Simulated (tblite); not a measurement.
# Nudged elastic band of C$_{4}$H$_{11}$NSn

C$_{4}$H$_{11}$NSn (SnH3(pyrrolidide)), SMILES [H][Sn]([H])([H])[N]1CCCC1, computed with GFN2-xTB climbing-image nudged elastic band, gas phase (tblite 0.8.0).

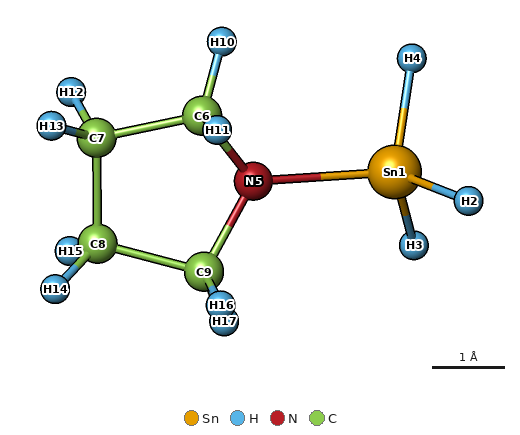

*The structure (ball-and-stick view, seen at a tilt; atoms are numbered from 1 in the order of the input). Sticks mark near contacts.*

Bond lengths as drawn: C–C 1.53 to 1.54 Å, C–H 1.09 to 1.10 Å, C–N 1.44 Å, H–Sn 1.65 to 1.68 Å and N–Sn 2.00 Å.

## Key numbers

```csv
quantity,value
outcome,converged
forward barrier,0.096 eV
hardware,"1 CPU thread, shared host"
wall time,1.6 s
peak memory,0.19 GiB
```

## Input file
```
{"job": {"xc": "GFN2-xTB", "basis": "xTB", "kind": "neb"}, "charge": 0, "multiplicity": 1}
Sn     1.239861     2.126952     0.694291
H      1.382930     2.324407     2.359250
H      2.746834     2.018486     0.025388
H      0.373905     3.387071     0.067648
N      0.289824     0.500560     0.031047
C     -1.134762     0.313393     0.170297
C     -1.419544    -0.894368    -0.726497
C     -0.098394    -1.683042    -0.716249
C      0.840216    -0.829549     0.144336
H     -1.672688     1.210142    -0.138012
H     -1.414780     0.077159     1.208117
H     -1.656927    -0.559770    -1.735019
H     -2.256423    -1.480286    -0.350705
H     -0.217266    -2.680702    -0.297008
H      0.299165    -1.779225    -1.725039
H      0.818164    -1.191510     1.183385
H      1.872895    -0.847680    -0.205140
```

The first line tells a small driver script what to run in tblite; the rest is the geometry in Å.

Command:
```bash
OMP_NUM_THREADS=1 python <driver script> task.json out
```

## What the program printed
```
image   E - E0 / eV
  0       0.0000
  1       0.0338
  2       0.0902
  3       0.0962
  4       0.0435
  5       0.0113
  6      -0.0001
```

Hardware used: one thread of Arm Neoverse V1. The machine was shared with other jobs.
